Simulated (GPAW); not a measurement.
Core level calculation of AlBH4O (part 1 of 2)

System: AlBH4O, SMILES B[O][AlH2].
Method: DELTA-SCF (RPBE)/real-space grid, scalar-relativistic datasets (GPAW 26.7.0).

The geometry comes from this level: GFN2-xTB.

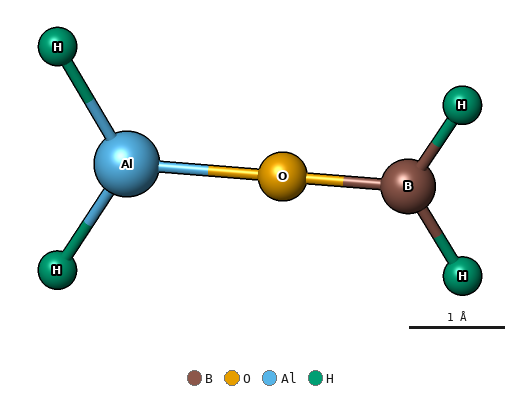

*The structure as given in the input (ball-and-stick view, seen at a tilt). Sticks mark near contacts.*

**Key numbers**

```csv
quantity,value
outcome,converged
hardware,"1 thread of Arm Neoverse V2, 24 GiB of memory available, shared host"
wall time,62 s
peak memory,0.88 GiB
```

**Notes**

Settings chosen away from the usual ones: nbands set to -1.

**The input (calc.py)**
```python
from ase import Atoms
from gpaw import GPAW, setup_paths
from gpaw.atom.configurations import parameters
from gpaw.atom.generator import Generator

atoms = Atoms(['B', 'O', 'Al', 'H', 'H', 'H', 'H'],
    positions=[[ -1.239790,   0.460500,  -0.755050],
               [ -0.151010,   0.055000,  -0.092790],
               [  1.203290,  -0.447170,   0.732080],
               [ -1.722060,  -0.243360,  -1.565440],
               [ -1.702020,   1.516540,  -0.519180],
               [  1.819640,   0.486770,   1.781480],
               [  1.791950,  -1.828280,   0.418900]])
atoms.center(vacuum=4.5)

gpaw_calc = GPAW(mode='fd',
                 h=0.18,
                 xc='RPBE',
                 nbands=-1,
                 maxiter=80,
                 poissonsolver={'name': 'fast'},
                 symmetry='off',
                 legacy_gpaw=True,
                 txt='-')
atoms.calc = gpaw_calc
e0 = atoms.get_potential_energy() + gpaw_calc.get_reference_energy()

Generator('O', xcname='RPBE', scalarrel=True, corehole=(1, 0, 1.0), nofiles=True, txt=None).run(name='ch1s', **parameters['O'])
setup_paths.insert(0, '.')
gpaw_calc = GPAW(mode='fd',
                 nbands=-1,
                 symmetry='off',
                 h=0.18,
                 setups={1: 'ch1s'},
                 maxiter=80,
                 spinpol=True,
                 legacy_gpaw=True,
                 xc='RPBE',
                 poissonsolver={'name': 'fast'},
                 txt='-')
atoms.calc = gpaw_calc
e1 = atoms.get_potential_energy() + gpaw_calc.get_reference_energy()
be = e1 - e0
print(f'O 1s binding energy = {be:.2f} eV')
```

Command:
```bash
python3 -u calc.py | tee calc.out
```

**What the program printed**
```
___ ___ ___ _ _ _
 |   |   |_  | | | |
 | | | | | . | | | |
 |__ |  _|___|_____|  26.7.0
 |___|_|

units:  Angstrom and eV
cores:  1
OpenMP: False

Versions:
  Python: 3.12.14
  ASE:    3.29.0
  Numpy:  2.5.5
  Scipy:  1.18.1
  Libxc:  7.0.0

        _gpaw.cpython-312-aarch64-linux-gnu.so

Input parameters:
  h: 0.18
  maxiter: 80
  mode: fd
  nbands: -1
  poissonsolver: {name: fast}
  symmetry: off
  xc: RPBE

System changes: positions, numbers, cell, pbc, initial_charges, initial_magmoms

Initialize ...

species:
  B:
    name:    Boron
    Z:       5.0
    valence: 3
    core:    2
    charge:  0.0  # [|e|]
    file:    B.RPBE.gz
    compensation charges:
      type: gauss
      rc: 0.20  # [Å]
      lmax: 2
    cutoffs:
      filter: 1.14  # [Å]
      core: 1.38  # [Å]
    projectors
    | kind |    occ | energy [eV] | rcut [Å] |
    |------|--------|-------------|----------|
    |   2s |  2.000 |      -9.489 |    0.635 |
    |   2p |  1.000 |      -3.587 |    0.635 |
    |    s |        |      17.723 |    0.635 |
    |    p |        |      23.625 |    0.635 |
    |    d |        |       0.000 |    0.635 |

    Using partial waves for B as LCAO basis

  O:
    name:    Oxygen
    Z:       8.0
    valence: 6
    core:    2
    charge:  0.0  # [|e|]
    file:    O.RPBE.gz
    compensation charges:
      type: gauss
      rc: 0.21  # [Å]
      lmax: 2
    cutoffs:
      filter: 1.17  # [Å]
      core: 0.83  # [Å]
    projectors
    | kind |    occ | energy [eV] | rcut [Å] |
    |------|--------|-------------|----------|
    |   2s |  2.000 |     -24.041 |    0.688 |
    |   2p |  4.000 |      -8.984 |    0.598 |
    |    s |        |       3.170 |    0.688 |
    |    p |        |      18.228 |    0.598 |
    |    d |        |       0.000 |    0.619 |

    Using partial waves for O as LCAO basis

  Al:
    name:    Aluminium
    Z:       13.0
    valence: 3
    core:    10
    charge:  0.0  # [|e|]
    file:    Al.RPBE.gz
    compensation charges:
      type: gauss
      rc: 0.34  # [Å]
      lmax: 2
    cutoffs:
      filter: 1.91  # [Å]
      core: 2.36  # [Å]
    projectors
    | kind |    occ | energy [eV] | rcut [Å] |
    |------|--------|-------------|----------|
    |   3s |  2.000 |      -7.732 |    1.085 |
    |   3p |  1.000 |      -2.717 |    1.085 |
    |    s |        |      19.479 |    1.085 |
    |    p |        |      24.495 |    1.085 |
    |    d |        |       0.000 |    1.085 |

    Using partial waves for Al as LCAO basis

  H:
    name:    Hydrogen
    Z:       1.0
    valence: 1
    core:    0
    charge:  0.0  # [|e|]
    file:    H.RPBE.gz
    compensation charges:
      type: gauss
      rc: 0.15  # [Å]
      lmax: 2
    cutoffs:
      filter: 0.85  # [Å]
      core: 0.53  # [Å]
    projectors
    | kind |    occ | energy [eV] | rcut [Å] |
    |------|--------|-------------|----------|
    |   1s |  1.000 |      -6.572 |    0.476 |
    |    s |        |      20.639 |    0.476 |
    |    p |        |       0.000 |    0.476 |

    Using partial waves for H as LCAO basis

Reference energy: -9371.255730  # eV

Spin-paired calculation

Convergence criteria:
 Maximum [total energy] change in last 3 cyles: 0.0005 eV / valence electron
 Maximum integral of absolute [dens]ity change: 0.0001 electrons / valence electron
 Maximum integral of absolute [eigenst]ate change: 4e-08 eV^2 / valence electron
 Maximum number of scf [iter]ations: 80
 (Square brackets indicate name in SCF output, whereas a 'c' in
 the SCF output indicates the quantity has converged.)

Symmetries present (total): 1

  ( 1  0  0)
  ( 0  1  0)
  ( 0  0  1)

1 k-point (Gamma)
1 k-point in the irreducible part of the Brillouin zone
       k-points in crystal coordinates                weights
   0:     0.00000000    0.00000000    0.00000000          1/1

Wave functions: Uniform real-space grid
  Kinetic energy operator: 6*3+1=19 point O(h^6) finite-difference Laplacian
  ScaLapack parameters: grid=1x1, blocksize=None
  Wavefunction extrapolation:
    Improved wavefunction reuse through dual PAW basis

Occupation numbers: # Zero width

Eigensolver
   Davidson(niter=2)

Densities:
  Coarse grid: 68*68*68 grid
  Fine grid: 136*136*136 grid
  Total Charge: 0.000000

Density mixing:
  Method: separate
  Backend: msr1
  Linear mixing parameter: 0.05
  old densities: 10
  Width of damping distribution: 1.1
  Damping of long wavelength oscillations: 1  # (no daming)

Hamiltonian:
  XC and Coulomb potentials evaluated on a 136*136*136 grid
  Using the RPBE Exchange-Correlation functional
  Interpolation: tri-quintic (5. degree polynomial)
  Poisson solver: FastPoissonSolver using
    Stencil: 6*3+1=19 point O(h^6) finite-difference Laplacian
    FFT axes: []
    FST axes: [np.int64(0), np.int64(1), np.int64(2)]

XC parameters: RPBE with 2 nearest neighbor stencil

Memory estimate:
  Process memory now: 368.05 MiB
  Calculator: 207.71 MiB
    Density: 113.82 MiB
      Arrays: 60.90 MiB
      Localized functions: 7.02 MiB
      Mixer: 45.89 MiB
    Hamiltonian: 40.36 MiB
      Arrays: 39.84 MiB
      XC: 0.00 MiB
      Poisson: 0.00 MiB
      vbar: 0.52 MiB
    Wavefunctions: 53.53 MiB
      Arrays psit_nG: 20.65 MiB
      Eigensolver: 32.13 MiB
      Projections: 0.00 MiB
      Projectors: 0.75 MiB

Total number of cores used: 1

Number of atoms: 7
Number of atomic orbitals: 16
Number of bands in calculation: 9
Number of valence electrons: 16
Bands to converge: occupied

... initialized

Initializing position-dependent things.

Density initialized from atomic densities
Creating initial wave functions:
  9 bands from LCAO basis set

         .------------------------------.
        /|                              |
       / |                              |
      /  |                              |
     /   |                              |
    /    |                              |
   /     |                              |
  /      |                              |
 *       |                              |
 |       |               H              |
 |       |                              |
 |       |       H     Al               |
 |       |        B O   H               |
 |       |                              |
 |       |      H                       |
 |       .------------------------------.
 |      /                              /
 |     /                              /
 |    /                              /
 |   /                              /
 |  /                              /
 | /                              /
 |/                              /
 *------------------------------*

Atomic positions and initial magnetic moments

Positions:
   0 B      4.982270    6.788780    5.310390    ( 0.0000,  0.0000,  0.0000)
   1 O      6.071050    6.383280    5.972650    ( 0.0000,  0.0000,  0.0000)
   2 Al     7.425350    5.881110    6.797520    ( 0.0000,  0.0000,  0.0000)
   3 H      4.500000    6.084920    4.500000    ( 0.0000,  0.0000,  0.0000)
   4 H      4.520040    7.844820    5.546260    ( 0.0000,  0.0000,  0.0000)
   5 H      8.041700    6.815050    7.846920    ( 0.0000,  0.0000,  0.0000)
   6 H      8.014010    4.500000    6.484340    ( 0.0000,  0.0000,  0.0000)

Unit cell:
           periodic     x           y           z      points  spacing
  1. axis:    no    12.541700    0.000000    0.000000    68     0.1844
  2. axis:    no     0.000000   12.344820    0.000000    68     0.1815
  3. axis:    no     0.000000    0.000000   12.346920    68     0.1816

  Lengths:  12.541700  12.344820  12.346920
  Angles:   90.000000  90.000000  90.000000

Effective grid spacing dv^(1/3) = 0.1825

iter:   1 00:00:02   -34.582239
iter:   2 00:00:03   -34.041873   +0.35  -0.54
iter:   3 00:00:04   -30.791604   +0.86  -0.56
iter:   4 00:00:05   -30.772880   +0.06  -1.17
iter:   5 00:00:06   -30.776956   -0.05  -1.44
iter:   6 00:00:06   -30.770955c  -1.11  -1.95
iter:   7 00:00:07   -30.778251c  -0.98  -2.12
iter:   8 00:00:08   -30.770512c  -1.48  -2.08
iter:   9 00:00:09   -30.771161c  -1.79  -2.91
iter:  10 00:00:10   -30.770833c  -2.95  -2.77
iter:  11 00:00:11   -30.770798c  -2.93  -3.05
iter:  12 00:00:12   -30.770789c  -3.74  -3.54
iter:  13 00:00:13   -30.770789c  -4.20  -3.76
iter:  14 00:00:14   -30.770789c  -4.65  -4.02c
iter:  15 00:00:15   -30.770790c  -4.86  -4.20c
iter:  16 00:00:16   -30.770790c  -4.71  -4.13c
iter:  17 00:00:17   -30.770789c  -5.58  -4.14c
iter:  18 00:00:18   -30.770789c  -5.79  -4.53c
iter:  19 00:00:19   -30.770789c  -6.52  -5.07c
iter:  20 00:00:20   -30.770789c  -6.85  -4.91c
iter:  21 00:00:21   -30.770789c  -6.75  -4.92c
iter:  22 00:00:22   -30.770789c  -7.48c -5.47c

Converged after 22 iterations.

Dipole moment: (0.163230, -0.060386, 0.098393) |e|*Ang

Energy contributions relative to reference atoms: (reference = -9371.255730)

Kinetic:        +43.078757
Potential:      -43.524706
External:        +0.000000
XC:             -30.835587
Entropy (-ST):   +0.000000
Local:           +0.510746
SIC:             +0.000000
--------------------------
Free energy:    -30.770789
Extrapolated:   -30.770789

 Band  Eigenvalues  Occupancy
    0    -24.80258    2.00000
    1    -13.61533    2.00000
    2    -10.45005    2.00000
    3     -9.88962    2.00000
    4     -9.26688    2.00000
    5     -9.24208    2.00000
    6     -7.59457    2.00000
    7     -6.30435    2.00000
    8     -2.16483    0.00000

Fermi level: -4.23459

Gap: 4.140 eV
Transition (v -> c):
  (s=0, k=0, n=7, [0.00, 0.00, 0.00]) -> (s=0, k=0, n=8, [0.00, 0.00, 0.00])
No difference between direct/indirect transitions

  ___ ___ ___ _ _ _
 |   |   |_  | | | |
 | | | | | . | | | |
 |__ |  _|___|_____|  26.7.0
 |___|_|

units:  Angstrom and eV
cores:  1
OpenMP: False

Versions:
  Python: 3.12.14
  ASE:    3.29.0
  Numpy:  2.5.5
  Scipy:  1.18.1
  Libxc:  7.0.0

        _gpaw.cpython-312-aarch64-linux-gnu.so

Input parameters:
  h: 0.18
  maxiter: 80
  mode: fd
  nbands: -1
  poissonsolver: {name: fast}
  setups: {1: ch1s}
  spinpol: True
  symmetry: off
  xc: RPBE

Timing:                              incl.     excl.
```
